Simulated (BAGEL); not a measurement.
# HF/6-31G(d) (density fitting with cc-pvqz-jkfit, spherical functions) run of C4H4O2 (2(5H)-Furanone)

Aim: the vertical singlet–triplet gap of C4H4O2 (2(5H)-Furanone) at HF/6-31G* (density fitting with cc-pvqz-jkfit, spherical functions), from 2 runs. 

Program for the calculation: BAGEL 1.2.2.

2 further runs of the same task are left out: 1 that didn't finish, 1 set aside as unsound or not needed.

### 1 The molecule

The species is C4H4O2 (10 atoms), meant as a singlet with charge 0. SMILES: `O=C1C=CCO1`. The shape is that of a PBE0-D4/def2-TZVP optimisation.

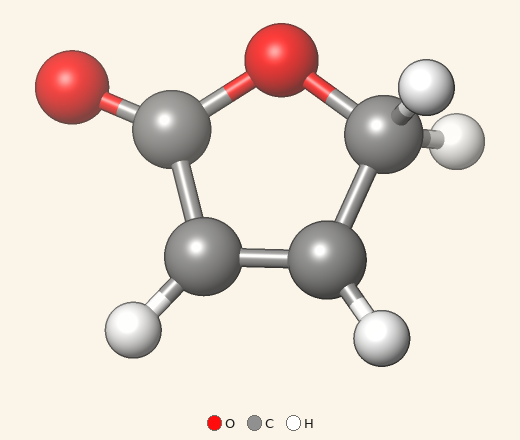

Viewed from a chosen angle; oxygen red, carbon grey, hydrogen white.

### 2 The energy at HF/6-31G(d) (density fitting with cc-pvqz-jkfit, spherical functions)

Input file input.json:

```json
{ "bagel": [

{
  "title": "molecule",
  "basis": "6-31gs.json",
  "df_basis": "cc-pvqz-jkfit",
  "angstrom": true,
  "geometry": [
    { "atom": "O", "xyz": [      -2.240770,      -1.168810,       0.430560 ] },
    { "atom": "C", "xyz": [      -1.209930,      -0.601370,       0.231550 ] },
    { "atom": "C", "xyz": [       0.145040,      -1.143920,       0.010190 ] },
    { "atom": "C", "xyz": [       0.981050,      -0.129340,      -0.168510 ] },
    { "atom": "C", "xyz": [       0.218100,       1.145230,      -0.074140 ] },
    { "atom": "O", "xyz": [      -1.119570,       0.760790,       0.173100 ] },
    { "atom": "H", "xyz": [       0.350090,      -2.203360,       0.007250 ] },
    { "atom": "H", "xyz": [       2.045960,      -0.171120,      -0.354380 ] },
    { "atom": "H", "xyz": [       0.568510,       1.783140,       0.744840 ] },
    { "atom": "H", "xyz": [       0.261530,       1.728760,      -1.000460 ] }
  ]
},

{
  "title": "hf"
},

{
  "title": "print",
  "file": "orbitals.molden",
  "orbitals": true
}

]}
```

The basis set 6-31G* is read from a file made from the Basis Set Exchange's data (not shown).

Started as:

```sh
$ BAGEL_NUM_THREADS=1 BAGEL input.json > input.out
```

The program printed:

```text
* using 1 threads per process

  ===============================================================
  ===============================================================

  *** Geometry ***

  { "atom" : "O", "xyz" : [     -4.234442,     -2.208731,      0.813640 ] },
  { "atom" : "C", "xyz" : [     -2.286436,     -1.136425,      0.437566 ] },
  { "atom" : "C", "xyz" : [      0.274086,     -2.161696,      0.019256 ] },
  { "atom" : "C", "xyz" : [      1.853916,     -0.244417,     -0.318438 ] },
  { "atom" : "C", "xyz" : [      0.412149,      2.164171,     -0.140104 ] },
  { "atom" : "O", "xyz" : [     -2.115681,      1.437685,      0.327112 ] },
  { "atom" : "H", "xyz" : [      0.661574,     -4.163747,      0.013701 ] },
  { "atom" : "H", "xyz" : [      3.866304,     -0.323370,     -0.669681 ] },
  { "atom" : "H", "xyz" : [      1.074328,      3.369646,      1.407544 ] },
  { "atom" : "H", "xyz" : [      0.494220,      3.266883,     -1.890595 ] },

  Number of auxiliary basis functions:      840

  Since a DF basis is specified, we compute 2- and 3-index integrals:
    o Being stored without compression. Storage requirement is 0.057 GB

  Number of basis functions:       92
  Number of electrons      :       44

    * METHOD: MOLECULE                             1.05

  *** RHF ***

  === Nuclear Repulsion ===
   224.2054381081

      * DIIS with orbital gradients will be used.

  === RHF iteration (6-31gs.json) ===
      0       -303.25772375          0.01958533           0.14
      1       -303.42309826          0.01323176           0.13
      2       -303.51272088          0.00213799           0.13
      3       -303.51609916          0.00087122           0.13
      4       -303.51661268          0.00022541           0.13
      5       -303.51669481          0.00012743           0.19
      6       -303.51671674          0.00005527           0.14
      7       -303.51672384          0.00001547           0.13
      8       -303.51672407          0.00000793           0.15
      9       -303.51672411          0.00000258           0.19
     10       -303.51672411          0.00000102           0.17
     11       -303.51672411          0.00000033           0.18
     12       -303.51672411          0.00000017           0.18
     13       -303.51672411          0.00000007           0.16
     14       -303.51672411          0.00000003           0.15
     15       -303.51672411          0.00000001           0.16
     16       -303.51672411          0.00000000           0.20
    * SCF iteration converged.

    * Permanent dipole moment:
           (   -2.095429,    -0.461524,     0.382870) a.u.

    * METHOD: HF                                   2.94

    * METHOD: PRINT                                0.02

  ===============================================================
```

It took 4.5 s on 1 thread of Intel Xeon 6975P-C (Granite Rapids), shared host; peak memory 0.2 GiB.

### 3 The triplet at the same level

Input file job.json:

```json
{ "bagel" : [

{
  "title" : "molecule",
  "basis" : "6-31gs.json",
  "df_basis" : "cc-pvqz-jkfit",
  "angstrom" : true,
  "geometry" : [
    { "atom" : "O", "xyz" : [   -2.240770,   -1.168810,    0.430560 ] },
    { "atom" : "C", "xyz" : [   -1.209930,   -0.601370,    0.231550 ] },
    { "atom" : "C", "xyz" : [    0.145040,   -1.143920,    0.010190 ] },
    { "atom" : "C", "xyz" : [    0.981050,   -0.129340,   -0.168510 ] },
    { "atom" : "C", "xyz" : [    0.218100,    1.145230,   -0.074140 ] },
    { "atom" : "O", "xyz" : [   -1.119570,    0.760790,    0.173100 ] },
    { "atom" : "H", "xyz" : [    0.350090,   -2.203360,    0.007250 ] },
    { "atom" : "H", "xyz" : [    2.045960,   -0.171120,   -0.354380 ] },
    { "atom" : "H", "xyz" : [    0.568510,    1.783140,    0.744840 ] },
    { "atom" : "H", "xyz" : [    0.261530,    1.728760,   -1.000460 ] }
  ]
},
{
  "title" : "uhf",
  "nopen" : 2
},
{
  "title" : "print",
  "file" : "orbitals.molden",
  "orbitals" : true
}

]}
```

The basis set 6-31G* is read from a file made from the Basis Set Exchange's data (not shown).

Started as:

```sh
$ BAGEL_NUM_THREADS=1 BAGEL job.json > job.out
```

The program printed:

```text
* using 1 threads per process

  ===============================================================
  ===============================================================

  *** Geometry ***

  { "atom" : "O", "xyz" : [     -4.234442,     -2.208731,      0.813640 ] },
  { "atom" : "C", "xyz" : [     -2.286436,     -1.136425,      0.437566 ] },
  { "atom" : "C", "xyz" : [      0.274086,     -2.161696,      0.019256 ] },
  { "atom" : "C", "xyz" : [      1.853916,     -0.244417,     -0.318438 ] },
  { "atom" : "C", "xyz" : [      0.412149,      2.164171,     -0.140104 ] },
  { "atom" : "O", "xyz" : [     -2.115681,      1.437685,      0.327112 ] },
  { "atom" : "H", "xyz" : [      0.661574,     -4.163747,      0.013701 ] },
  { "atom" : "H", "xyz" : [      3.866304,     -0.323370,     -0.669681 ] },
  { "atom" : "H", "xyz" : [      1.074328,      3.369646,      1.407544 ] },
  { "atom" : "H", "xyz" : [      0.494220,      3.266883,     -1.890595 ] },

  Number of auxiliary basis functions:      840

  Since a DF basis is specified, we compute 2- and 3-index integrals:
    o Being stored without compression. Storage requirement is 0.057 GB

  Number of basis functions:       92
  Number of electrons      :       44

    * METHOD: MOLECULE                             1.16

  *** Open-shell HF ***

  === Nuclear Repulsion ===
   224.2054381081

      * DIIS with orbital gradients will be used.

  === UHF iteration (6-31gs.json) ===
      0       -303.06770261          0.03886908           0.38
      1       -303.25221010          0.02843910           0.40
      2       -303.32008750          0.02039794           0.38
      3       -303.38479578          0.00222054           0.37
      4       -303.39023476          0.00129122           0.35
      5       -303.39222123          0.00063931           0.29
      6       -303.39310916          0.00028096           0.27
      7       -303.39330194          0.00017126           0.28
      8       -303.39339487          0.00009795           0.28
      9       -303.39343689          0.00008317           0.28
     10       -303.39347481          0.00005854           0.27
     11       -303.39351004          0.00003982           0.27
     12       -303.39352590          0.00001737           0.30
     13       -303.39352773          0.00000722           0.28
     14       -303.39352793          0.00000243           0.27
     15       -303.39352796          0.00000114           0.28
     16       -303.39352798          0.00000083           0.27
     17       -303.39352798          0.00000046           0.27
     18       -303.39352799          0.00000031           0.32
     19       -303.39352799          0.00000015           0.40
     20       -303.39352799          0.00000008           0.39
     21       -303.39352799          0.00000003           0.35
     22       -303.39352799          0.00000002           0.33
     23       -303.39352799          0.00000001           0.38
    * SCF iteration converged.

    * S^2 (UHF) is 2.0697

    * Permanent dipole moment:
           (   -1.930888,    -0.206174,     0.345959) a.u.

    * METHOD: UHF                                  8.05

    * METHOD: PRINT                                0.02

  ===============================================================
```

It took 9.9 s on 1 thread of Intel Xeon 6975P-C (Granite Rapids), shared host; peak memory 0.2 GiB.

### 4 Results

At HF/6-31G* (density fitting with cc-pvqz-jkfit, spherical functions):

| quantity | value |
| --- | --- |
| singlet: total energy | -303.51672 Eh |
| singlet: dipole moment | 5.54 D |
| singlet: HOMO energy | -10.88 eV |
| singlet: LUMO energy | 2.82 eV |
| singlet: HOMO–LUMO gap | 13.70 eV |
| triplet: total energy | -303.39353 Eh |
| triplet: dipole moment | 5.01 D |
| triplet: ⟨S²⟩ | 2.070 |
| vertical energy of the triplet above the singlet | 3.352 eV |

At this shape the triplet lies 3.35 eV (77 kcal/mol) above the singlet.
